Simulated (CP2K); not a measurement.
# Si2N2H8O (SMILES N[Si](N)(O)[SiH3]), step by step

We compute a geometry optimisation (singlet Si2N2H8O, AM1), then energy and gradient (triplet Si2N2H8O, AM1), then a geometry optimisation (triplet Si2N2H8O, AM1) of H8N2OSi2. 

The calculation is run with CP2K 2026.2.

4 further runs of the same task are left out: 4 set aside as unsound or not needed.

### Step 1. The structure to begin with

Si2N2H8O: 13 atoms, total charge 0, spin state singlet. SMILES: `N[Si](N)(O)[SiH3]`. Geometry: a rough force-field guess. This is one conformer, not always the lowest. The run starts from this shape.

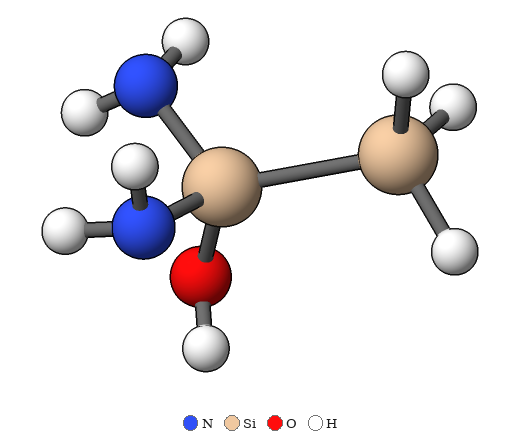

Viewed from a chosen angle; nitrogen blue, silicon light orange, oxygen red, hydrogen white.

### Step 2. A geometry optimisation at AM1 (run 1)

Contents of calc.inp:

```
&GLOBAL
  PROJECT calc
  RUN_TYPE GEO_OPT
  PRINT_LEVEL LOW
&END GLOBAL
&FORCE_EVAL
  METHOD QUICKSTEP
  &DFT
    CHARGE 0
    MULTIPLICITY 1
    &QS
      METHOD AM1
      EPS_DEFAULT 1.0E-10
      &SE
        &COULOMB
          CUTOFF [angstrom] 50
          RC_RANGE [angstrom] 0
        &END COULOMB
        &EXCHANGE
          CUTOFF [angstrom] 50
          RC_RANGE [angstrom] 0
        &END EXCHANGE
      &END SE
    &END QS
    &POISSON
      PERIODIC NONE
      POISSON_SOLVER ANALYTIC
    &END POISSON
    &SCF
      SCF_GUESS ATOMIC
      EPS_SCF 1.0E-06
      MAX_SCF 100
      ADDED_MOS 2
      &DIAGONALIZATION
        ALGORITHM STANDARD
      &END DIAGONALIZATION
      &MIXING
        METHOD DIRECT_P_MIXING
        ALPHA 0.4
      &END MIXING
    &END SCF
    &PRINT
      &MOMENTS
        PERIODIC F
        REFERENCE COM
        MAX_MOMENT 1
      &END MOMENTS
      &MULLIKEN OFF
      &END MULLIKEN
      &HIRSHFELD OFF
      &END HIRSHFELD
    &END PRINT
  &END DFT
  &SUBSYS
    &CELL
      ABC [angstrom] 19.4 20.5 20.1
      PERIODIC NONE
    &END CELL
    &COORD
      N     -0.869000     1.014400    -1.091000
      Si     0.144800     0.101600    -0.225300
      N      0.877000     1.361600     0.577500
      O      1.334100    -0.321900    -1.352800
      Si    -0.736700    -1.644500     1.003500
      H     -1.528900     1.543300    -0.437300
      H     -0.354700     1.820400    -1.510800
      H      1.565800     0.985200     1.293100
      H      1.549400     1.820900    -0.025900
      H      0.883800    -0.653200    -2.159800
      H     -1.333800    -2.680600     0.154500
      H     -1.786000    -1.136000     1.953900
      H      0.274700    -2.245700     1.835200
    &END COORD
    &TOPOLOGY
      &CENTER_COORDINATES
      &END CENTER_COORDINATES
    &END TOPOLOGY
  &END SUBSYS
&END FORCE_EVAL
&MOTION
  &GEO_OPT
    OPTIMIZER BFGS
    MAX_ITER 100
    MAX_FORCE 4.5E-04
    RMS_FORCE 3.0E-04
  &END GEO_OPT
  &PRINT
    &TRAJECTORY
      &EACH
        GEO_OPT 1
      &END EACH
    &END TRAJECTORY
    &FORCES ON
      &EACH
        GEO_OPT 1
      &END EACH
    &END FORCES
    &RESTART OFF
    &END RESTART
    &RESTART_HISTORY OFF
    &END RESTART_HISTORY
  &END PRINT
&END MOTION
```

Started as:

```console
OMP_NUM_THREADS=1 cp2k.psmp -i calc.inp -o calc.out
```

What it wrote:

```text
CP2K| version string:                                       CP2K version 2026.2
[...]
 GLOBAL| Method name                                                        CP2K
[...]
 GLOBAL| Run type                                                        GEO_OPT
[...]
                             - Atoms:                                         13
[...]
                             - Spherical basis functions:                     28
[...]
 Number of electrons:                                                         32
[...]
     1 P_Mix/Diag. 0.40E+00    0.0     0.66958441       -29.7975626484 -2.98E+01
[...]
  *** SCF run converged in    17 steps ***
[...]
 ENERGY| Total FORCE_EVAL ( QS ) energy [hartree]            -37.202689602793598
[...]
 OPT| Step number                                                              0
[...]
 OPT| Total energy [hartree]                                      -37.2026896028
[...]
 OPT| Step number                                                             97
[...]
 OPT| Total energy [hartree]                                      -37.2968995736
[...]
 OPT| Step number                                                             98
[...]
 OPT| Total energy [hartree]                                      -37.2968998192
[...]
 ***                    GEOMETRY OPTIMIZATION COMPLETED                      ***
[...]
     8 DIIS/Diag.  0.22E-06    0.0     0.00000059       -37.2968998192 -4.76E-12
  *** SCF run converged in     8 steps ***
  Core-core repulsion energy [eV]:                           2301.45119750157346
  Core Hamiltonian energy [eV]:                             -1661.57804142811165
  Two-electron integral energy [eV]:                        -3309.54682742890736
  Electronic energy [eV]:                                   -3316.35145514256510
  Total energy [eV]:                                        -1014.90025764099187
  Atomic reference energy [eV]:                              1009.94823607419210
  Heat of formation [kcal/mol]:                              -114.19633925353715
[...]
 SE_DIPOLE| Moment [Debye]         -0.27057774      -2.45668757      -0.05472974
 SE_DIPOLE| Derivative [a.u.]       0.00000000       0.00000000       0.00000000
 ENERGY| Total FORCE_EVAL ( QS ) energy [hartree]            -37.296899819244672
[...]
```

Wall time 3.9 s (1 thread of Arm Neoverse N1, shared host); peak memory 0.14 GiB.

The path in brief:

| step | energy from the first frame kept (eV) | largest force (eV/Å) |
| --- | --- | --- |
| 1 | 0.0000 | 2.8343 |
| 5 | -0.8762 | 0.8620 |
| 9 | -0.9670 | 0.2811 |
| 13 | -0.9850 | 0.1096 |
| 17 | -0.9919 | 0.0619 |
| 21 | -0.9931 | 0.0243 |
| 25 | -0.9935 | 0.0251 |
| 29 | -0.9941 | 0.0676 |
| 33 | -0.9967 | 0.0761 |
| 37 | -1.0005 | 0.0720 |
| 41 | -1.0041 | 0.1437 |
| 45 | -1.0066 | 0.2601 |
| 49 | -1.0104 | 0.2345 |
| 53 | -1.0154 | 0.1175 |
| 57 | -1.0190 | 0.1985 |
| 61 | -1.0226 | 0.1965 |
| 65 | -1.0251 | 0.0521 |
| 69 | -1.0260 | 0.0420 |
| 73 | -1.0266 | 0.0410 |
| 77 | -1.0271 | 0.0483 |
| 81 | -1.0277 | 0.0785 |
| 85 | -1.0279 | 0.0233 |
| 89 | -1.0282 | 0.0247 |
| 93 | -1.0285 | 0.0151 |
| 97 | -1.0286 | 0.0116 |
| 99 | -1.0286 | 0.0105 |

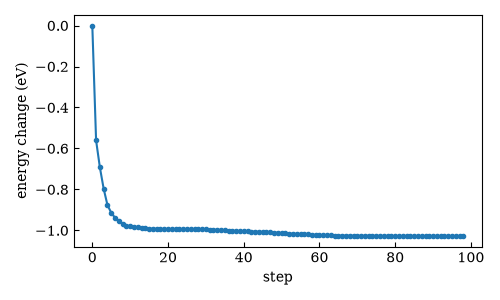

Energy along the run.

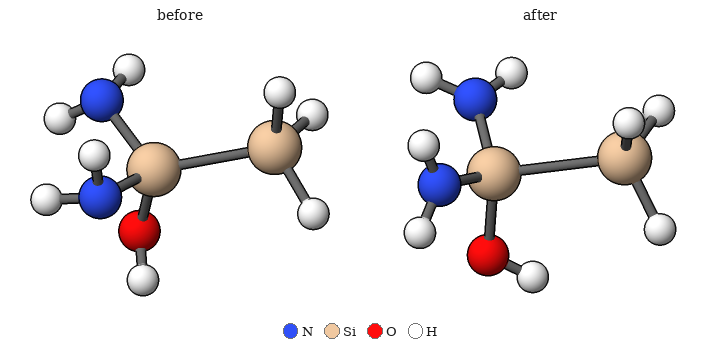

Before and after, at one scale.

After the run. Bond lengths: N1–Si2 1.679 Å, Si2–N3 1.677 Å, Si2–O4 1.764 Å, Si2–Si5 2.485 Å, N1–H6 0.985 Å, N1–H7 0.987 Å, N3–H8 0.986 Å, N3–H9 0.987 Å, O4–H10 0.949 Å, Si5–H11 1.467 Å, Si5–H12 1.467 Å, Si5–H13 1.467 Å. Some angles: N1–Si2–N3 114.5°, N1–Si2–O4 106.3°, N1–Si2–Si5 113.3°, N3–Si2–O4 112.5°, N3–Si2–Si5 103.5°, O4–Si2–Si5 106.7°, Si2–N1–H6 125.0°, Si2–N1–H7 123.1°, Si2–N3–H8 124.4°, Si2–N3–H9 124.2°.

### Step 3. The triplet: energy and forces at AM1 (run 2)

Contents of mol.inp:

```
&GLOBAL
    PROJECT mol
    RUN_TYPE ENERGY_FORCE
    PRINT_LEVEL MEDIUM
&END GLOBAL

&FORCE_EVAL
    METHOD QS
    &DFT
        MULTIPLICITY 3
        UNRESTRICTED_KOHN_SHAM T
        &QS
            METHOD AM1
            EPS_DEFAULT 1.0E-10
            &SE
                &COULOMB
                    CUTOFF [angstrom] 50
                    RC_RANGE [angstrom] 0
                &END COULOMB
                &EXCHANGE
                    CUTOFF [angstrom] 50
                    RC_RANGE [angstrom] 0
                &END EXCHANGE
            &END SE
        &END QS
        ! isolated system
        &POISSON
            PERIODIC NONE
            POISSON_SOLVER ANALYTIC
        &END POISSON
        ! self-consistent field
        &SCF
            SCF_GUESS ATOMIC
            EPS_SCF 1.0E-06
            MAX_SCF 50
            &OT
                MINIMIZER DIIS
                PRECONDITIONER FULL_ALL
            &END OT
            &OUTER_SCF
                EPS_SCF 1.0E-06
                MAX_SCF 5
            &END OUTER_SCF
        &END SCF
        ! extra output
        &PRINT
            &MOMENTS
                PERIODIC F
                REFERENCE COM
                MAX_MOMENT 1
            &END MOMENTS
            &MO_CUBES
                NLUMO 1
                NHOMO -1
                WRITE_CUBE F
            &END MO_CUBES
            &HIRSHFELD OFF
            &END HIRSHFELD
        &END PRINT
    &END DFT
    ! structure
    &SUBSYS
        ! vacuum box
        &CELL
            ABC 19.8 20.8 19.8
            PERIODIC NONE
        &END CELL
        &COORD
            N      8.901367    12.115904     9.211110
            Si    10.048963    11.044845     9.805530
            N     11.098482    11.706150    10.934104
            O     10.893232    10.395072     8.399277
            Si     9.056297     9.104715    11.000365
            H      8.401419    12.767832     9.754665
            H      8.641344    12.153296     8.259701
            H     11.548031    11.192424    11.645615
            H     11.368297    12.655161    10.950909
            H     10.984075     9.451755     8.353375
            H      8.840065     8.014621    10.043034
            H      7.782556     9.521641    11.597276
            H      9.991716     8.679653    12.047514
        &END COORD
        &TOPOLOGY
            &CENTER_COORDINATES
            &END CENTER_COORDINATES
        &END TOPOLOGY
    &END SUBSYS
    &PRINT
        &FORCES ON
        &END FORCES
    &END PRINT
&END FORCE_EVAL
```

Started as:

```console
OMP_NUM_THREADS=1 cp2k.psmp mol.inp > mol.out
```

What it wrote:

```text
CP2K| version string:                                       CP2K version 2026.2
[...]
 GLOBAL| Method name                                                        CP2K
[...]
 GLOBAL| Run type                                                   ENERGY_FORCE
[...]
                             - Atoms:                                         13
[...]
                             - Spherical basis functions:                     28
[...]
 Number of electrons:                                                         17
[...]
     1 OT DIIS     0.15E+00    0.0     0.17139892       -30.9071064441 -3.09E+01
[...]
    10 OT DIIS     0.15E+00    0.0     0.00000078       -37.2426625149 -2.18E-09
  *** SCF run converged in    10 steps ***
  Core-core repulsion energy [eV]:                           2301.45108868024454
  Core Hamiltonian energy [eV]:                             -1652.46398131671208
  Two-electron integral energy [eV]:                        -3324.82298579573171
  Electronic energy [eV]:                                   -3314.87547421457839
  Total energy [eV]:                                        -1013.42438553433362
  Atomic reference energy [eV]:                              1009.94823607419210
  Heat of formation [kcal/mol]:                               -80.16191724763890
[...]
 ENERGY| Total FORCE_EVAL ( QS ) energy [hartree]            -37.242662515210647
 FORCES| Atomic forces [hartree/bohr]
 FORCES|   Atom     x               y               z               |f|
 FORCES|      1 -6.58808923E-03  4.10158668E-04 -7.72705833E-04   6.64591785E-03
 FORCES|      2  1.53499631E-02  2.43019057E-02 -1.49319955E-02   3.23908702E-02
 FORCES|      3  2.10792084E-03  5.17387312E-04  5.00851155E-03   5.45859029E-03
 FORCES|      4  3.15831542E-03 -2.62047321E-03 -5.82932156E-03   7.12901297E-03
 FORCES|      5 -1.66390752E-02 -2.98107194E-02  1.90775428E-02   3.91087005E-02
 FORCES|      6  7.30118103E-04  7.88233939E-04  3.36289000E-05   1.07494934E-03
 FORCES|      7  9.59868933E-05  3.49069944E-05 -1.74897974E-04   2.02537116E-04
 FORCES|      8  2.84847441E-04 -5.98151443E-05 -9.77897023E-04   1.02029334E-03
 FORCES|      9 -5.49310855E-04 -3.64064776E-05  7.17725916E-04   9.04543166E-04
 FORCES|     10 -1.23598406E-03  3.06337766E-04  1.84314315E-03   2.24024018E-03
 FORCES|     11  1.13223040E-03  2.93127853E-03  9.08123527E-06   3.14235930E-03
 FORCES|     12  2.28087343E-03  9.36043831E-04 -1.65123179E-03   2.96734361E-03
 FORCES|     13 -1.27796290E-04  2.30116156E-03 -2.35158396E-03   3.29266207E-03
[...]
```

Wall time 1.9 s (1 thread of Arm Neoverse N1, shared host); peak memory 0.14 GiB.

### Step 4. The triplet: a structure relaxation at AM1 (run 3)

Contents of qs.inp:

```
&GLOBAL
    PROJECT_NAME qs
    RUN_TYPE GEO_OPT
    PRINT_LEVEL LOW
&END

&FORCE_EVAL
    METHOD Quickstep
    &DFT
        CHARGE 0
        MULTIPLICITY 3
        LSD T
        &QS
            METHOD AM1
            EPS_DEFAULT 1.0E-10
            &SE
                &COULOMB
                    CUTOFF [angstrom] 50
                    RC_RANGE [angstrom] 0
                &END
                &EXCHANGE
                    CUTOFF [angstrom] 50
                    RC_RANGE [angstrom] 0
                &END
            &END
        &END
        &POISSON
            PERIODIC NONE
            POISSON_SOLVER ANALYTIC
        &END
        ! SCF settings
        &SCF
            SCF_GUESS ATOMIC
            EPS_SCF 1.0E-06
            MAX_SCF 50
            &OT ON
                MINIMIZER DIIS
                PRECONDITIONER FULL_ALL
            &END
            &OUTER_SCF
                EPS_SCF 1.0E-06
                MAX_SCF 5
            &END
        &END
        ! extra output
        &PRINT
            &MOMENTS
                PERIODIC F
                REFERENCE COM
                MAX_MOMENT 1
            &END
            &MULLIKEN OFF
            &END
            &HIRSHFELD OFF
            &END
        &END
    &END
    ! structure
    &SUBSYS
        &CELL
            ABC [angstrom] 19.8 20.8 19.8
            PERIODIC NONE
        &END
        &COORD
            N      8.901367    12.115904     9.211110
            Si    10.048963    11.044845     9.805530
            N     11.098482    11.706150    10.934104
            O     10.893232    10.395072     8.399277
            Si     9.056297     9.104715    11.000365
            H      8.401419    12.767832     9.754665
            H      8.641344    12.153296     8.259701
            H     11.548031    11.192424    11.645615
            H     11.368297    12.655161    10.950909
            H     10.984075     9.451755     8.353375
            H      8.840065     8.014621    10.043034
            H      7.782556     9.521641    11.597276
            H      9.991716     8.679653    12.047514
        &END
        &TOPOLOGY
            &CENTER_COORDINATES
            &END
        &END
    &END
&END

&MOTION
    &GEO_OPT
        OPTIMIZER BFGS
        MAX_ITER 100
        MAX_FORCE 4.5E-04
        RMS_FORCE 3.0E-04
    &END
    ! extra output
    &PRINT
        &TRAJECTORY
            &EACH
                GEO_OPT 1
            &END
        &END
        &FORCES ON
            &EACH
                GEO_OPT 1
            &END
        &END
        &RESTART OFF
        &END
        &RESTART_HISTORY OFF
        &END
    &END
&END
```

Started as:

```console
OMP_NUM_THREADS=1 cp2k.psmp -i qs.inp -o qs.out
```

What it wrote:

```text
CP2K| version string:                                       CP2K version 2026.2
 CP2K| Input file name                                                    qs.inp

[... 115 lines left out ...]
  Total energy [eV]:                                        -1013.41627902455025
[... 465 lines left out ...]
  Step     Update method      Time    Convergence         Total energy    Change
[... 423 lines left out ...]
 OPT| RMS step size is converged                                              NO
[... 453 lines left out ...]
  Step     Update method      Time    Convergence         Total energy    Change
[... 423 lines left out ...]
 OPT| RMS step size is converged                                              NO
[... 447 lines left out ...]
 SE_DIPOLE| Derivative [a.u.]       0.00000000       0.00000000       0.00000000
[... 418 lines left out ...]
 write_final_structure: Done!
[... 27 lines left out ...]
 -------------------------------------------------------------------------------
```

Wall time 29 s (1 thread of Arm Neoverse N1, shared host); peak memory 0.14 GiB.

The run stopped without converging.

### Step 5. Results

| quantity | value |
| --- | --- |
| run 1, AM1: total energy at the end | -37.29690 Eh |
| run 1, AM1: dipole moment | 2.47 D |
| run 1, AM1: heat of formation | -114.2 kcal/mol |
| triplet, run 2: total energy | -37.24266 Eh |
| triplet, run 2: dipole moment | 1.65 D |
| triplet, run 2: heat of formation at this unrelaxed shape | -80.2 kcal/mol |
| triplet, run 2: largest force on an atom | 2.011 eV/Å |
| triplet, run 3 | no result (not converged) |

**Reading.** The optimisation (run 1, AM1) took 98 steps. 1 of the 3 runs did not end normally.
